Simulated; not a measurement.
**Run report: CoNiGe, geometry relaxation (part 1 of 3)**

CoNiGe (P-6m2, 3 atoms in the cell), computed with DFT PBE, scalar-relativistic, plane waves, PAW, spin-polarised.

The structure was made by a generator, so it may or may not be a known phase. Figures and captions count atoms from 1; the log counts them from 0 in places.

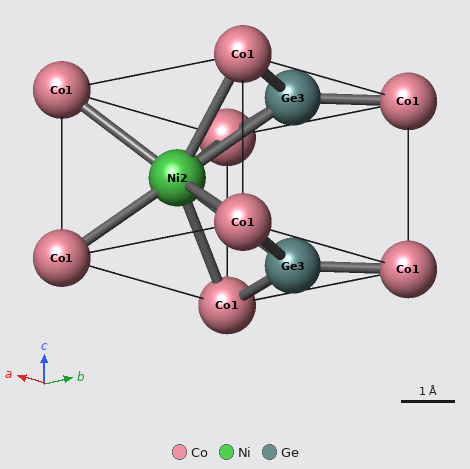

**Figure 1.** The structure as given in the input (ball-and-stick view of the cell of the calculation, seen at an oblique angle; atoms are numbered from 1 in the order of the input). An atom can appear more than once, as a periodic image. Near neighbours in the periodic cell (some may lie outside the picture): Co has 3 Ge at 2.20 Å and 6 Ni at 2.81 Å; Ni has 6 Co at 2.81 Å and 6 Ge at 2.81 Å; Ge has 3 Co at 2.20 Å and 6 Ni at 2.81 Å.

Input
```yaml
crystal:
  lattice:
    - [3.81031472, 0.0, 0.0]
    - [-1.90515736, 3.29982935, 0.0]
    - [0.0, 0.0, 3.51062501]
  atoms:
    - { symbol: Co, position: [0.0, 0.0, 0.0], spin: 3.0 }
    - { symbol: Ni, position: [0.66666667, 0.33333333, 0.5], spin: -2.0 }
    - { symbol: Ge, position: [0.33333333, 0.66666667, 0.0] }
basis:
  ecutwfc: 420
kpoints:
  mp_grid: { grid: [6, 6, 6] }
hamiltonian:
  xc: pbe
scf:
  occupations: { method: gaussian, width: 0.1 }
  lower_state_search: "off"
output:
  forces: true
  stress: true
  eigenvalues: true
  populations: true
magnetization:
  spin_polarized: true
relax:
  adjacent_minimum: "off"
  f_tol: 0.04
  max_steps: 70
  cell: { stress_tol: 0.4 }
```

Hardware: 1 thread of AMD EPYC (Zen 5), 192 GiB of memory available, shared host.

Launch command:
```bash
dft run input.yaml --threads 1 --pin off --max-ram 2560MiB --backend cpu --events-out ev --progress --plain --runs-dir out
```

The program's output
```
Engine: dft, x86_64-unknown-linux-gnu
Pseudopotentials: kind: paw
Pseudopotential: Co, paw, valence charge 17, recommended cutoff 420 eV (normal), Co.paw
Pseudopotential: Ni, paw, valence charge 18, recommended cutoff 420 eV (normal), Ni.paw
Pseudopotential: Ge, paw, valence charge 14, recommended cutoff 420 eV (normal), Ge.paw
Functional definition: PBE
  parameter kappa = 0.804
  parameter beta = 0.06672455060314922
  exchange = pbe_x(kappa = kappa, mu = beta*pi^2/3)
  correlation = pbe_c(beta = beta)
Crystal: 3 atoms, lattice volume = 44.140 Å³
Basis set: ecut = 420 eV, 863 PW (Γ), exchange–correlation on 54×54×48 points (8 copies of the dense FFT grid, shifted against one another)
Bands: 33, of which v1, the nominal top of the filled ones, is band 25 counted from 1 (24 counted from 0)
Symmetry: 12 space group operations
Space group: P-6m2 (ITA 187), of the structure as read, at distance tolerance 3.5e-5 Å
Magnetic group: BNS 187.209 (UNI 1439), of the structure as read, at distance tolerance 3.5e-5 Å
k-points: 28 of 216 (time reversal used)
Non-local potential: Co, projectors of the file, l = 0: 3, l = 1: 2, l = 2: 3, l = 3: 1
Non-local potential: Ni, projectors of the file, l = 0: 3, l = 1: 2, l = 2: 3, l = 3: 1
Non-local potential: Ge, projectors of the file, l = 0: 2, l = 1: 2, l = 2: 3, l = 3: 1
PAW form: soft (Blöchl's): semilocal exchange-correlation on the pseudo side does not see the compensation charge
PAW one-centre angular grid: Co, 590 points (default); XC on 64 Gauss nodes
PAW one-centre angular grid: Ni, 590 points (default); XC on 64 Gauss nodes
PAW one-centre angular grid: Ge, 590 points (default); XC on 64 Gauss nodes
Initial density: superposition of atomic densities (chi_scale 0.1, normalization cell)
Starting moments: Σ|m| = 5 μB on 2 of 3 sites
Initial wavefunctions: pseudopotential atomic-orbital guess
Functional: x = pbe(κ = 0.804, μ = 0.2195149727645171), c = pbe(β = 0.06672455060314922)
SCF iter   1: F=—  HF=-15259.528868 eV  |F-HF|=—  |Δ(HF+E_count)|=         —  Δρ=1.67e-1 (↑1.35e-1 ↓1.67e-1)  dr2=6.10e0  dr2_m=7.68e0  M=0.336 μB ∫|m|=2.115 μB  β_m=0.30  ethr=3.10e-3  ⟨swp⟩=5.6  Hψ=6768  notcnv=0  defer=44
preconditioner: auto → Kerker (q_TF=auto, 2.776 Å⁻¹)  [metal: Δε(μ)=0.020 eV  Ē_g=15.736 eV  σ=0.100 eV  W_gap=0.11  n_scr=20 (ndim 8)  ℏωp=32.1 eV  f_vac=0.000  D(μ)=3.60/eV (n_scr^D=46)]
spin=Collinear: Kerker preconditioning applied to the charge; magnetization (m = ρ↑ − ρ↓) channel mixes plain (no charge-response kernel on spin).
SCF iter   2: F=—  HF=-15259.018951 eV  |F-HF|=—  |Δ(HF+E_count)|=   5.10e-1  Δρ=1.46e-1 (↑1.46e-1 ↓8.66e-2)  dr2=1.33e0  dr2_m=5.29e0  M=0.851 μB ∫|m|=2.632 μB  β_m=0.30  ethr=3.10e-3  ⟨swp⟩=2.5  Hψ=3246  notcnv=0  defer=122
Mixer restart at iter 2: flushing history
spin-set hold released at iteration 2 (the charge has settled, or the pull on large starting moments outlasts its swing): the magnetisation degrees of freedom join the quasi-Newton model from the next iteration; the mixer history was flushed
SCF iter   3: F=—  HF=-15259.455988 eV  |F-HF|=—  |Δ(HF+E_count)|=   4.37e-1  Δρ=1.66e-1 (↑6.03e-2 ↓1.66e-1)  dr2=7.10e0  dr2_m=4.67e0  M=-0.329 μB ∫|m|=2.399 μB  β_m=0.46  ethr=2.71e-3  ⟨swp⟩=2.0  Hψ=2861  notcnv=0  defer=121
SCF iter   4: F=—  HF=-15262.022623 eV  |F-HF|=—  |Δ(HF+E_count)|=    2.57e0  Δρ=2.40e-1 (↑2.40e-1 ↓1.14e-1)  dr2=3.57e1  dr2_m=3.48e0  M=1.470 μB ∫|m|=2.153 μB  β_m=0.09  ethr=2.71e-3  ⟨swp⟩=3.1  Hψ=4094  notcnv=0  defer=123  recentre
SCF iter   5: F=—  HF=-15259.536192 eV  |F-HF|=—  |Δ(HF+E_count)|=    2.49e0  Δρ=1.12e-1 (↑1.12e-1 ↓4.40e-2)  dr2=1.73e0  dr2_m=2.38e0  M=0.828 μB ∫|m|=2.089 μB  β_m=0.13  ethr=2.71e-3  ⟨swp⟩=2.6  Hψ=3867  notcnv=0  defer=124
SCF iter   6: F=—  HF=-15259.715983 eV  |F-HF|=—  |Δ(HF+E_count)|=   1.80e-1  Δρ=4.81e-2 (↑4.81e-2 ↓4.02e-2)  dr2=7.69e-2  dr2_m=7.66e-1  M=0.490 μB ∫|m|=1.628 μB  β_m=0.21  ethr=2.71e-3  ⟨swp⟩=2.0  Hψ=2533  notcnv=0  defer=123
SCF iter   7: F=—  HF=-15259.869995 eV  |F-HF|=—  |Δ(HF+E_count)|=   1.54e-1  Δρ=3.85e-2 (↑3.85e-2 ↓1.73e-2)  dr2=8.33e-1  dr2_m=1.61e-1  M=0.448 μB ∫|m|=0.932 μB  β_m=0.60  ethr=1.57e-4  ⟨swp⟩=2.1  Hψ=3323  notcnv=0  defer=129
SCF iter   8: F=—  HF=-15259.866357 eV  |F-HF|=—  |Δ(HF+E_count)|=   3.64e-3  Δρ=1.10e-2 (↑1.02e-2 ↓1.10e-2)  dr2=8.56e-2  dr2_m=2.36e-2  M=0.249 μB ∫|m|=0.597 μB  β_m=0.78  ethr=1.57e-4  ⟨swp⟩=1.6  Hψ=2512  notcnv=0  defer=126
SCF iter   9: F=—  HF=-15259.866973 eV  |F-HF|=—  |Δ(HF+E_count)|=   6.15e-4  Δρ=4.78e-3 (↑2.55e-3 ↓4.78e-3)  dr2=3.24e-3  dr2_m=4.39e-3  M=0.187 μB ∫|m|=0.414 μB  β_m=0.85  ethr=1.57e-4  ⟨swp⟩=1.7  Hψ=1977  notcnv=0  defer=126
SCF iter  10: F=—  HF=-15259.867500 eV  |F-HF|=—  |Δ(HF+E_count)|=   5.27e-4  Δρ=4.72e-3 (↑4.72e-3 ↓1.60e-3)  dr2=6.43e-3  dr2_m=3.26e-3  M=0.186 μB ∫|m|=0.336 μB  β_m=0.85  ethr=6.60e-6  ⟨swp⟩=2.0  Hψ=2647  notcnv=0  defer=126
SCF iter  11: F=—  HF=-15259.867753 eV  |F-HF|=—  |Δ(HF+E_count)|=   2.53e-4  Δρ=4.47e-3 (↑4.47e-3 ↓3.82e-3)  dr2=1.23e-2  dr2_m=4.13e-3  M=0.203 μB ∫|m|=0.347 μB  β_m=0.93  ethr=6.60e-6  ⟨swp⟩=2.5  Hψ=2880  notcnv=0  defer=126
SCF iter  12: F=—  HF=-15259.867582 eV  |F-HF|=—  |Δ(HF+E_count)|=   1.70e-4  Δρ=3.72e-3 (↑3.72e-3 ↓3.04e-3)  dr2=3.10e-3  dr2_m=3.90e-3  M=0.213 μB ∫|m|=0.335 μB  β_m=0.77  ethr=6.60e-6  ⟨swp⟩=1.0  Hψ=1722  notcnv=0  defer=126
SCF iter  13: F=—  HF=-15259.868763 eV  |F-HF|=—  |Δ(HF+E_count)|=   1.18e-3  Δρ=4.15e-3 (↑4.15e-3 ↓4.15e-3)  dr2=2.47e-3  dr2_m=6.11e-3  M=0.290 μB ∫|m|=0.347 μB  β_m=0.89  ethr=6.33e-6  ⟨swp⟩=1.3  Hψ=1930  notcnv=0  defer=126
SCF iter  14: F=—  HF=-15259.868771 eV  |F-HF|=—  |Δ(HF+E_count)|=   8.54e-6  Δρ=4.99e-3 (↑4.99e-3 ↓3.19e-3)  dr2=6.28e-3  dr2_m=5.13e-3  M=0.270 μB ∫|m|=0.330 μB  β_m=0.70  ethr=5.04e-6  ⟨swp⟩=1.4  Hψ=1816  notcnv=0  defer=126
SCF iter  15: F=—  HF=-15259.870062 eV  |F-HF|=—  |Δ(HF+E_count)|=   1.29e-3  Δρ=5.43e-3 (↑3.89e-3 ↓5.43e-3)  dr2=4.91e-3  dr2_m=7.80e-3  M=0.353 μB ∫|m|=0.388 μB  β_m=0.40  ethr=5.04e-6  ⟨swp⟩=2.5  Hψ=2819  notcnv=0  defer=126
SCF iter  16: F=—  HF=-15259.868159 eV  |F-HF|=—  |Δ(HF+E_count)|=   1.90e-3  Δρ=3.43e-3 (↑3.43e-3 ↓3.21e-3)  dr2=2.45e-4  dr2_m=4.38e-3  M=0.259 μB ∫|m|=0.335 μB  β_m=0.41  ethr=5.04e-6  ⟨swp⟩=1.6  Hψ=2103  notcnv=0  defer=126
SCF iter  17: F=—  HF=-15259.866885 eV  |F-HF|=—  |Δ(HF+E_count)|=   1.27e-3  Δρ=2.32e-3 (↑2.32e-3 ↓2.32e-3)  dr2=2.12e-5  dr2_m=2.17e-3  M=0.163 μB ∫|m|=0.315 μB  β_m=0.99  ethr=5.00e-7  ⟨swp⟩=2.0  Hψ=2386  notcnv=0  defer=126
SCF iter  18: F=—  HF=-15259.865903 eV  |F-HF|=—  |Δ(HF+E_count)|=   9.82e-4  Δρ=1.28e-3 (↑8.00e-4 ↓1.28e-3)  dr2=1.35e-3  dr2_m=6.02e-5  M=-0.028 μB ∫|m|=0.304 μB  β_m=1.00  ethr=4.33e-8  ⟨swp⟩=3.0  Hψ=3703  notcnv=0  defer=126
SCF iter  19: F=—  HF=-15259.865804 eV  |F-HF|=—  |Δ(HF+E_count)|=   9.85e-5  Δρ=2.51e-4 (↑2.51e-4 ↓1.59e-4)  dr2=2.09e-5  dr2_m=6.67e-6  M=-0.054 μB ∫|m|=0.304 μB  β_m=1.00  ethr=4.33e-8  ⟨swp⟩=2.1  Hψ=3258  notcnv=0  defer=126
SCF iter  20: F=—  HF=-15259.865807 eV  |F-HF|=—  |Δ(HF+E_count)|=   2.65e-6  Δρ=2.26e-4 (↑2.16e-4 ↓2.26e-4)  dr2=5.79e-5  dr2_m=2.56e-6  M=-0.059 μB ∫|m|=0.305 μB  β_m=1.00  ethr=4.26e-8  ⟨swp⟩=2.0  Hψ=2809  notcnv=0  defer=126
SCF iter  21: F=—  HF=-15259.865804 eV  |F-HF|=—  |Δ(HF+E_count)|=   2.67e-6  Δρ=7.85e-5 (↑7.85e-5 ↓5.78e-5)  dr2=5.78e-6  dr2_m=1.58e-7  M=-0.064 μB ∫|m|=0.306 μB  β_m=0.85  ethr=4.26e-8  ⟨swp⟩=2.0  Hψ=2361  notcnv=0  defer=126
SCF iter  22: F=—  HF=-15259.865804 eV  |F-HF|=—  |Δ(HF+E_count)|=   6.58e-7  Δρ=3.94e-5 (↑3.94e-5 ↓3.25e-5)  dr2=1.64e-6  dr2_m=4.20e-8  M=-0.066 μB ∫|m|=0.307 μB  β_m=0.93  ethr=1.18e-8  ⟨swp⟩=2.0  Hψ=2002  notcnv=0  defer=126
SCF iter  23: F=—  HF=-15259.865804 eV  |F-HF|=—  |Δ(HF+E_count)|=   6.50e-8  Δρ=2.09e-5 (↑1.39e-5 ↓2.09e-5)  dr2=4.10e-7  dr2_m=1.74e-8  M=-0.066 μB ∫|m|=0.307 μB  β_m=0.96  ethr=3.35e-9  ⟨swp⟩=1.2  Hψ=1814  notcnv=0  defer=126
iter 24 did not close the SCF: its close was put off for a magnetic moment that had not settled (scf_convergence_deferred on its scf_iter line)
SCF iter  24: F=-15259.865804 eV  HF=-15259.865804 eV  |F-HF|=5.30e-8  |Δ(HF+E_count)|=   2.19e-9  Δρ=1.30e-5 (↑4.35e-6 ↓1.30e-5)  dr2=6.81e-8  dr2_m=1.56e-8  M=-0.067 μB ∫|m|=0.307 μB  β_m=0.98  ethr=2.04e-10  ⟨swp⟩=8.5  Hψ=7481  notcnv=0
iter 25 did not close the SCF: its close was put off for a magnetic moment that had not settled (scf_convergence_deferred on its scf_iter line)
SCF iter  25: F=-15259.865804 eV  HF=-15259.865804 eV  |F-HF|=6.97e-10  |Δ(HF+E_count)|=   8.80e-9  Δρ=6.57e-6 (↑6.57e-6 ↓6.03e-6)  dr2=5.22e-9  dr2_m=1.40e-8  M=-0.067 μB ∫|m|=0.307 μB  β_m=0.99  ethr=1.39e-10  ⟨swp⟩=2.0  Hψ=5238  notcnv=0
SCF iter  26: F=—  HF=-15259.865804 eV  |F-HF|=—  |Δ(HF+E_count)|=   1.97e-8  Δρ=1.30e-5 (↑8.00e-6 ↓1.30e-5)  dr2=1.58e-7  dr2_m=3.94e-9  M=-0.067 μB ∫|m|=0.306 μB  β_m=0.99  ethr=1.06e-11  ⟨swp⟩=2.1  Hψ=3078  notcnv=0
iter 27 did not close the SCF: its close was put off for a magnetic moment that had not settled (scf_convergence_deferred on its scf_iter line)
SCF iter  27: F=-15259.865804 eV  HF=-15259.865804 eV  |F-HF|=3.04e-8  |Δ(HF+E_count)|=   3.10e-9  Δρ=5.52e-6 (↑5.52e-6 ↓4.19e-6)  dr2=3.14e-8  dr2_m=8.43e-10  M=-0.067 μB ∫|m|=0.306 μB  β_m=0.98  ethr=1.06e-11  ⟨swp⟩=1.9  Hψ=5237  notcnv=0
iter 28 did not close the SCF: its close was put off for a magnetic moment that had not settled (scf_convergence_deferred on its scf_iter line)
SCF iter  28: F=-15259.865804 eV  HF=-15259.865804 eV  |F-HF|=2.40e-9  |Δ(HF+E_count)|=   1.67e-9  Δρ=3.87e-6 (↑3.45e-6 ↓3.87e-6)  dr2=3.50e-9  dr2_m=4.45e-9  M=-0.067 μB ∫|m|=0.306 μB  β_m=0.99  ethr=1.06e-11  ⟨swp⟩=1.8  Hψ=5466  notcnv=0
iter 29 did not close the SCF: its close was put off for a magnetic moment that had not settled (scf_convergence_deferred on its scf_iter line)
SCF iter  29: F=-15259.865804 eV  HF=-15259.865804 eV  |F-HF|=4.17e-9  |Δ(HF+E_count)|=   2.24e-9  Δρ=2.38e-6 (↑2.11e-6 ↓2.38e-6)  dr2=4.52e-9  dr2_m=7.80e-10  M=-0.067 μB ∫|m|=0.306 μB  β_m=1.00  ethr=7.15e-12  ⟨swp⟩=1.4  Hψ=4891  notcnv=0
SCF iter  30: F=-15259.865804 eV  HF=-15259.865804 eV  |F-HF|=3.77e-10  |Δ(HF+E_count)|=  7.17e-10  Δρ=7.27e-7 (↑4.13e-7 ↓7.27e-7)  dr2=3.95e-10  dr2_m=1.21e-11  M=-0.067 μB ∫|m|=0.306 μB  ethr=7.15e-12  ⟨swp⟩=2.0  Hψ=4840  notcnv=0
The SCF converged. Along the directions that its mixing steps explored, a Ritz value of the dielectric operator 1 − χ₀K read negative at each of the last 4 readings (its real part and the size of its imaginary part sum to between -0.11 and -0.079).
SCF 1 converged in 30 iterations: F = -15259.865804 eV  dr2 = 3.95e-10
  greatest PAW one-centre occupation: 1.001 electrons in one spin orbital (limit 2), on the Ni atom at site 1 (counted from 0), in its partial waves of l = 1
relax step   1: F+E_penalty+E_count = -15259.86580359 eV  Δ(F+E_penalty+E_count) = +0.000e0 eV  max|allowed force component| = 4.934e-17 eV/Å  Δτ_max = 0.0000 Å  P = -7.421 GPa  Ω = 44.140 Å³  (30 SCF iters, dr2 threshold 1.00e-7 eV, accepted)
Crystal: 3 atoms, lattice volume = 42.160 Å³
Basis set: ecut = 420 eV, 827 PW (Γ), exchange–correlation on 54×54×48 points (8 copies of the dense FFT grid, shifted against one another)
Initial density: handed on by an earlier stage of this run
Starting moments: Σ|m| = 5 μB on 2 of 3 sites; this step starts from the density that it was given
Initial wavefunctions: those handed on with the density
iter 1 solved again at ethr=2.98e-5 eV; its pass at ethr=3.10e-3 eV (dr2=1.46e-2 eV) is discarded
```

Timing: the PBE cell relaxation behind this (3 atoms in its input) took 62 s (wall time) on one thread of AMD EPYC 9R45 (Zen 5). The machine was shared, so the time is rough. The program was a development build.
